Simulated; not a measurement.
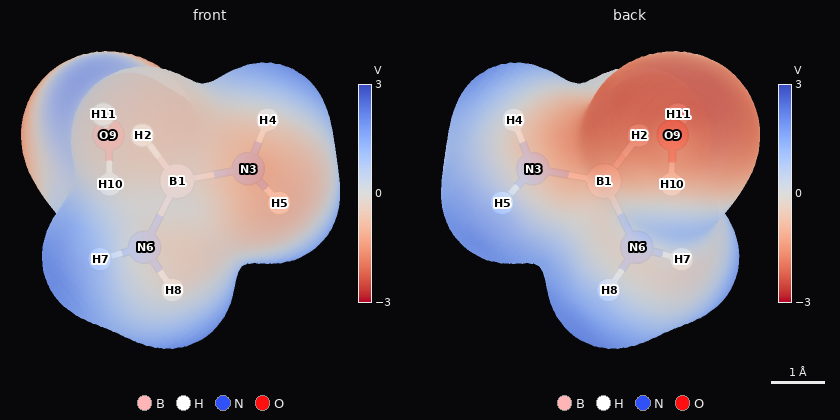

Figure. BH$_{5}$N$_{2}$···H$_{2}$O. The electrostatic potential painted on the density surface at 0.002 e/bohr³, seen from the front and from behind; the colour scale runs from red (negative) to blue (positive).

Not at a stationary point (largest force 1.0 eV/Å).

Level of theory: RKS PBE0-D4/6-31G*.

Input file:

```
crystal:
  periodic: [false, false, false]
  atoms:
    - { symbol: B, position_ang: [0.0, 0.0, 0.0] }
    - { symbol: H, position_ang: [0.0, 0.0, 1.54] }
    - { symbol: "N", position_ang: [1.3423, 0.0, -0.775] }
    - { symbol: H, position_ang: [1.8089, -0.9179, -1.0268] }
    - { symbol: H, position_ang: [1.7937, 0.9179, -1.0532] }
    - { symbol: "N", position_ang: [-1.3423, 0.0, -0.775] }
    - { symbol: H, position_ang: [-2.0112, -0.8164, -0.6764] }
    - { symbol: H, position_ang: [-1.5914, 0.8164, -1.4036] }
    - { symbol: O, position_ang: [-0.2139, 1.6086, 0.5392] }
    - { symbol: H, position_ang: [-1.1525, 1.9139, 0.3252] }
    - { symbol: H, position_ang: [-0.1135, 0.8538, 1.537] }
basis:
  gaussian: { orbitals: "6-31G*" }
hamiltonian:
  xc: pbe0
  dispersion: d4
relax:
  f_tol: 0.15
  max_steps: 25
  restrain:
    - { distance: [0, 8], at: 2.61, k: 30.0 }
    - { distance: [10, 1], at: 1.86, k: 30.0 }
    - { distance: [0, 1], at: 1.19, k: 30.0 }
    - { distance: [10, 8], at: 1.01, k: 30.0 }
output:
  orbitals: {}
```

Launched as:

```sh
dft run input.yaml --threads 1 --pin off --max-ram 2048MiB --backend cpu --events-out ev --progress --plain --runs-dir out
```

The fields are those of the run's last geometry, not of the input's.

Which sites attract a positive test charge, and which a negative one?

A positive charge is drawn to the negative regions and a negative charge to the positive ones. The most negative region (about −2.2 V) lies over O9, the most positive (about +2.0 V) over H5, H7 and H8. O9 is a likely acceptor of a hydrogen bond.

Timing: the PBE0-D4/6-31G* relaxation behind this (11 atoms in its input) needed 40 s on one thread of Arm Neoverse V2, with a peak memory of 0.17 GiB. The host was shared, and the program was a development build.
